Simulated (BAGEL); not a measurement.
# CH6BNO2 (SMILES OBNCO) at B3LYP/6-31G(d) (density fitting with cc-pvqz-jkfit, spherical functions)

Aim: the energy change on altering one bond length of CH6BNO2 at B3LYP/6-31G* (density fitting with cc-pvqz-jkfit, spherical functions), from 2 runs. 

Program for the calculation: BAGEL 1.2.2.

1 further run of the same task is left out (set aside as unsound or not needed).

### Step 1. The structure to begin with

CH6BNO2 has 11 atoms, charge 0, and is taken as a singlet. As SMILES, `OBNCO`. The coordinates come from a PBE0-D4/def2-TZVP relaxation. This is a higher conformer, about 10 kJ/mol above the lowest found by a separate search.

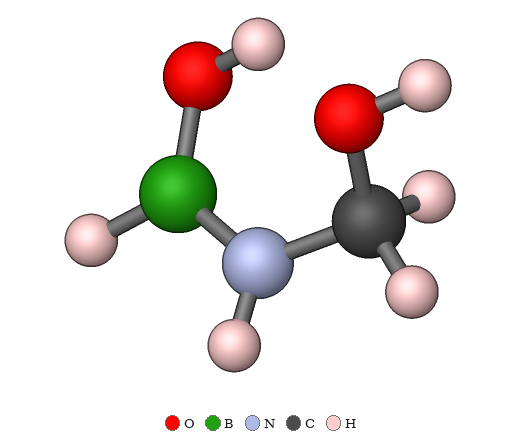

Viewed from a chosen angle; oxygen red, boron green, nitrogen light blue, carbon dark grey, hydrogen pink.

### Step 2. The energy at B3LYP/6-31G(d) (density fitting with cc-pvqz-jkfit, spherical functions)

Contents of calc.json:

```json
{ "bagel": [

{
  "title": "molecule",
  "basis": "6-31gs.json",
  "df_basis": "cc-pvqz-jkfit",
  "angstrom": "true",
  "geometry": [
    { "atom": "O", "xyz": [   -0.365300,    1.867300,    0.524000 ] },
    { "atom": "B", "xyz": [   -0.151000,    0.776300,    1.310700 ] },
    { "atom": "N", "xyz": [    0.041300,   -0.514500,    0.761600 ] },
    { "atom": "C", "xyz": [   -0.074500,   -0.827100,   -0.621300 ] },
    { "atom": "O", "xyz": [    0.833500,   -0.016400,   -1.360600 ] },
    { "atom": "H", "xyz": [   -0.145900,    1.684700,   -0.397300 ] },
    { "atom": "H", "xyz": [   -0.135500,    0.915900,    2.499600 ] },
    { "atom": "H", "xyz": [    0.344000,   -1.265700,    1.354800 ] },
    { "atom": "H", "xyz": [   -1.095800,   -0.629000,   -0.978300 ] },
    { "atom": "H", "xyz": [    0.142100,   -1.890000,   -0.774600 ] },
    { "atom": "H", "xyz": [    0.672700,   -0.158500,   -2.298200 ] }
  ]
},
{
  "title": "ks",
  "xc_func": "b3lyp"
},
{
  "title": "print",
  "file": "orbitals.molden",
  "orbitals": "true"
}

]}
```

The basis set 6-31G* is read from a file made from the Basis Set Exchange's data (not shown).

The run is started by

```sh
$ BAGEL_NUM_THREADS=1 BAGEL calc.json > calc.out
```

Output:

```text
* using 1 threads per process

  ===============================================================
  ===============================================================

  *** Geometry ***

  { "atom" : "O", "xyz" : [     -0.690317,      3.528686,      0.990216 ] },
  { "atom" : "B", "xyz" : [     -0.285349,      1.466994,      2.476864 ] },
  { "atom" : "N", "xyz" : [      0.078046,     -0.972264,      1.439215 ] },
  { "atom" : "C", "xyz" : [     -0.140785,     -1.562992,     -1.174087 ] },
  { "atom" : "O", "xyz" : [      1.575087,     -0.030992,     -2.571161 ] },
  { "atom" : "H", "xyz" : [     -0.275711,      3.183622,     -0.750788 ] },
  { "atom" : "H", "xyz" : [     -0.256058,      1.730800,      4.723559 ] },
  { "atom" : "H", "xyz" : [      0.650066,     -2.391826,      2.560201 ] },
  { "atom" : "H", "xyz" : [     -2.070762,     -1.188638,     -1.848719 ] },
  { "atom" : "H", "xyz" : [      0.268530,     -3.571582,     -1.463782 ] },
  { "atom" : "H", "xyz" : [      1.271219,     -0.299522,     -4.342969 ] },

  Number of auxiliary basis functions:      836

  Since a DF basis is specified, we compute 2- and 3-index integrals:
    o Being stored without compression. Storage requirement is 0.045 GB

  Number of basis functions:       82
  Number of electrons      :       40

    * METHOD: MOLECULE                             0.89

  *** Kohn-Sham DFT ***

    * Removing 22445 points whose weight is below 1.00e-10
    * Grid points: 141521

  === Nuclear Repulsion ===
   177.5148725843

       - DIIS with orbital gradients will be used.

  === KS iteration (b3lyp / 6-31gs.json) ===
      0       -241.16451975          0.14411852           0.56
      1       -219.91300243          0.17943245           0.55
      2       -240.93660515          0.17348367           0.55
      3       -266.02263871          0.08176722           0.56
      4       -265.81755084          0.09878769           0.56
      5       -271.70459711          0.01697888           0.56
      6       -271.71555336          0.01636197           0.56
      7       -271.82218802          0.00372714           0.57
      8       -271.82613703          0.00227292           0.57
      9       -271.82659304          0.00209639           0.58
     10       -271.82839360          0.00020568           0.57
     11       -271.82841159          0.00006956           0.58
     12       -271.82841313          0.00002963           0.57
     13       -271.82841343          0.00001176           0.57
     14       -271.82841348          0.00000569           0.56
     15       -271.82841349          0.00000078           0.56
     16       -271.82841349          0.00000032           0.56
     17       -271.82841349          0.00000010           0.55
     18       -271.82841349          0.00000008           0.55
     19       -271.82841349          0.00000002           0.55
     20       -271.82841349          0.00000001           0.55
    * SCF iteration converged.

    * Permanent dipole moment:
           (    0.088870,     1.202623,     0.995264) a.u.

    * METHOD: KS                                  12.69

    * METHOD: PRINT                                0.02

  ===============================================================
```

Wall time 14 s (1 thread of Arm Neoverse V1, shared host); peak memory 0.55 GiB.

### Step 3. The distorted shape at the same level

Contents of input.json:

```json
{ "bagel" : [

{
  "title" : "molecule",
  "basis" : "6-31gs.json",
  "df_basis" : "cc-pvqz-jkfit",
  "angstrom" : "true",
  "geometry" : [
    { "atom" : "O", "xyz" : [      -0.307397,       2.023607,       1.215481 ] },
    { "atom" : "B", "xyz" : [      -0.093097,       0.932607,       2.002181 ] },
    { "atom" : "N", "xyz" : [       0.099203,      -0.358193,       1.453081 ] },
    { "atom" : "C", "xyz" : [      -0.074500,      -0.827100,      -0.621300 ] },
    { "atom" : "O", "xyz" : [       0.833500,      -0.016400,      -1.360600 ] },
    { "atom" : "H", "xyz" : [      -0.087997,       1.841007,       0.294181 ] },
    { "atom" : "H", "xyz" : [      -0.077597,       1.072207,       3.191081 ] },
    { "atom" : "H", "xyz" : [       0.401903,      -1.109393,       2.046281 ] },
    { "atom" : "H", "xyz" : [      -1.095800,      -0.629000,      -0.978300 ] },
    { "atom" : "H", "xyz" : [       0.142100,      -1.890000,      -0.774600 ] },
    { "atom" : "H", "xyz" : [       0.672700,      -0.158500,      -2.298200 ] }
  ]
},

{
  "title" : "ks",
  "xc_func" : "b3lyp"
},

{
  "title" : "print",
  "file" : "orbitals.molden",
  "orbitals" : "true"
}

]}
```

The basis set 6-31G* is read from a file made from the Basis Set Exchange's data (not shown).

The run is started by

```sh
$ BAGEL_NUM_THREADS=1 BAGEL input.json > input.out
```

Output:

```text
* using 1 threads per process

  ===============================================================
  ===============================================================

  *** Geometry ***

  { "atom" : "O", "xyz" : [     -0.580896,      3.824063,      2.296926 ] },
  { "atom" : "B", "xyz" : [     -0.175928,      1.762372,      3.783574 ] },
  { "atom" : "N", "xyz" : [      0.187467,     -0.676887,      2.745925 ] },
  { "atom" : "C", "xyz" : [     -0.140785,     -1.562992,     -1.174087 ] },
  { "atom" : "O", "xyz" : [      1.575087,     -0.030992,     -2.571161 ] },
  { "atom" : "H", "xyz" : [     -0.166290,      3.478999,      0.555922 ] },
  { "atom" : "H", "xyz" : [     -0.146637,      2.026178,      6.030269 ] },
  { "atom" : "H", "xyz" : [      0.759487,     -2.096449,      3.866911 ] },
  { "atom" : "H", "xyz" : [     -2.070762,     -1.188638,     -1.848719 ] },
  { "atom" : "H", "xyz" : [      0.268530,     -3.571582,     -1.463782 ] },
  { "atom" : "H", "xyz" : [      1.271219,     -0.299522,     -4.342969 ] },

  Number of auxiliary basis functions:      836

  Since a DF basis is specified, we compute 2- and 3-index integrals:
    o Being stored without compression. Storage requirement is 0.045 GB

  Number of basis functions:       82
  Number of electrons      :       40

    * METHOD: MOLECULE                             0.86

  *** Kohn-Sham DFT ***

    * Removing 20775 points whose weight is below 1.00e-10
    * Grid points: 143191

  === Nuclear Repulsion ===
   160.5279997828

       - DIIS with orbital gradients will be used.

  === KS iteration (b3lyp / 6-31gs.json) ===
      0       -243.44828571          0.12609829           0.54
      1       -230.89306150          0.15965168           0.55
      2       -244.70601003          0.14014140           0.54
      3       -265.35867199          0.07912503           0.55
      4       -257.16722208          0.12353371           0.55
      5       -271.33925264          0.02734947           0.54
      6       -271.59238107          0.01545462           0.55
      7       -271.67862261          0.00855173           0.55
      8       -271.71543435          0.00284921           0.55
      9       -271.71851048          0.00160692           0.55
     10       -271.71957021          0.00050088           0.55
     11       -271.71965314          0.00028371           0.55
     12       -271.71968837          0.00003343           0.55
     13       -271.71968885          0.00001016           0.55
     14       -271.71968889          0.00000337           0.56
     15       -271.71968890          0.00000124           0.57
     16       -271.71968890          0.00000071           0.57
     17       -271.71968890          0.00000040           0.57
     18       -271.71968890          0.00000013           0.57
     19       -271.71968890          0.00000002           0.56
     20       -271.71968890          0.00000001           0.56
     21       -271.71968890          0.00000001           0.56
    * SCF iteration converged.

    * Permanent dipole moment:
           (    0.126533,     1.287921,     1.533135) a.u.

    * METHOD: KS                                  13.07

    * METHOD: PRINT                                0.02

  ===============================================================
```

Wall time 14 s (1 thread of Arm Neoverse V1, shared host); peak memory 0.55 GiB.

### Step 4. Results

Level: B3LYP/6-31G* (density fitting with cc-pvqz-jkfit, spherical functions).

| quantity | value |
| --- | --- |
| first shape: total energy | -271.82841 Eh |
| first shape: dipole moment | 3.97 D |
| first shape: HOMO energy | -6.97 eV |
| first shape: LUMO energy | 1.22 eV |
| first shape: HOMO–LUMO gap | 8.18 eV |
| distorted shape: total energy | -271.71969 Eh |
| distorted shape: dipole moment | 5.10 D |
| distorted shape: HOMO energy | -6.50 eV |
| distorted shape: LUMO energy | -1.83 eV |
| distorted shape: HOMO–LUMO gap | 4.67 eV |
| energy change with the N3–C4 bond stretched from 1.423 to 2.134 Å | 2.959 eV |

**Reading.** With the N3–C4 bond stretched from 1.423 to 2.134 Å the energy rises by 2.96 eV (68 kcal/mol). The first shape isn't relaxed at this level, so the change isn't measured from a minimum.
